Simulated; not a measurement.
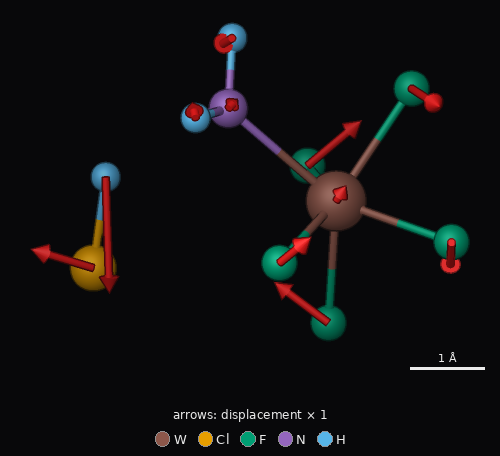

A relaxation of WNH3ClF5. The starting structure is drawn; red arrows show the displacements, at their true length. The two geometries are superimposed by the best rigid fit.

The picture is a ball-and-stick view, seen at a tilt.

The run was meant to prepare an end point of a later path (reaction) calculation, from a guessed geometry; whether the relaxed structure still is that end point isn't judged here.

These are results of RHF/def2-SVP, not measurements.

Input
```yaml
crystal:
  periodic: [false, false, false]
  atoms:
    - { symbol: W, position_ang: [0.254494, 0.308527, -0.331374] }
    - { symbol: Cl, position_ang: [0.497004, -0.505187, 3.166357] }
    - { symbol: F, position_ang: [1.913921, -0.473691, -0.122907] }
    - { symbol: F, position_ang: [-0.280322, 1.797194, -1.285981] }
    - { symbol: F, position_ang: [-1.225796, 0.76257, 0.654454] }
    - { symbol: F, position_ang: [-0.367072, -1.36644, 0.093985] }
    - { symbol: F, position_ang: [0.414763, -0.291648, -2.061034] }
    - { symbol: "N", position_ang: [1.268301, 1.636792, 0.796997] }
    - { symbol: H, position_ang: [2.263964, 1.542743, 0.886617] }
    - { symbol: H, position_ang: [0.934733, 2.585928, 0.831245] }
    - { symbol: H, position_ang: [0.789409, 0.736413, 2.81934] }
basis:
  gaussian: { orbitals: def2-SVP }
hamiltonian:
  xc: hf
relax:
  f_tol: 0.03
  max_steps: 50
```

Run as
```bash
dft run input.yaml --threads 4 --pin off --max-ram 5120MiB --backend cpu --events-out ev --progress --plain --runs-dir out
```

> Which element moves most?

Hydrogen: up to 1.64 Å, against 1.15 Å for fluorine.

> What did the optimiser do to the structure, and how much energy did it gain?

The energy falls by 19.5 kcal/mol in 27 accepted moves (30 points after the start). Largest force component: 1.4 eV/Å at the start, 0.012 eV/Å at the end. The line search rejected the trial steps at points 11, 17, 25 of the run, counted from 0. The atom that moves furthest after the best rigid fit is H11 (1.64 Å). By element the largest moves are H 1.64 Å, F 1.15 Å, Cl 0.96 Å, W 0.30 Å, N 0.24 Å. Some distances before and after: W1–Cl2 3.599 → 4.488 Å, W1–N8 2.016 → 1.904 Å, Cl2–H11 1.322 → 1.275 Å, W1–F6 1.837 → 1.862 Å. Bond angles that change, for instance: F7–W1–N8 134.3° → 178.3°, F3–W1–F4 131.3° → 90.8°, F5–W1–F7 131.0° → 94.7°.

Limits of the set-up: the start holds two separate molecules, 2.3 Å apart at their closest, whose relative position is a soft coordinate and is computed without a dispersion correction; Hartree-Fock leaves out electron correlation.

The run behind this (11 atoms in its input) took 72 s of wall time on 4 threads of Arm Neoverse V1, with a peak memory of 0.46 GiB. The host was shared with other jobs. The program was a development build.
